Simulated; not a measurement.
# States layer by layer in 2H-WSSe monolayer

The density of states of 2H-WSSe monolayer, projected onto the atoms of each layer (PBE-D3(BJ), 36 × 36 k-points in the plane). Symbols along the top name the layers, the dashed line is the valence edge. The brightest or darkest 1 % of values share one colour.

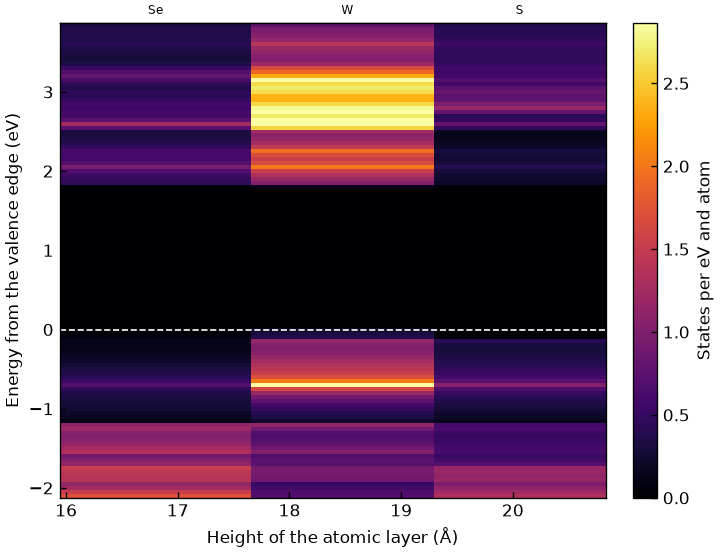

On this mesh of k-points the gap is 1.80 eV, and no layer has states in it. In the top 1 eV of the valence band the W layer at 18.5 Å has the most states per atom (1.15 per eV), in the lowest 1 eV of the conduction band the W layer at 18.5 Å (1.68). Spin–orbit coupling is left out. The sheet is a model: the run doesn't tell whether it can be made.

Unless a measurement is named, the values are calculated.

Run time: 39 s on 4 threads of Arm Neoverse V1, shared host (SCF, bands and DOS, PBE-D3(BJ), WSeS, 3 atoms, k-mesh 36×36×1, cutoff 420 eV).
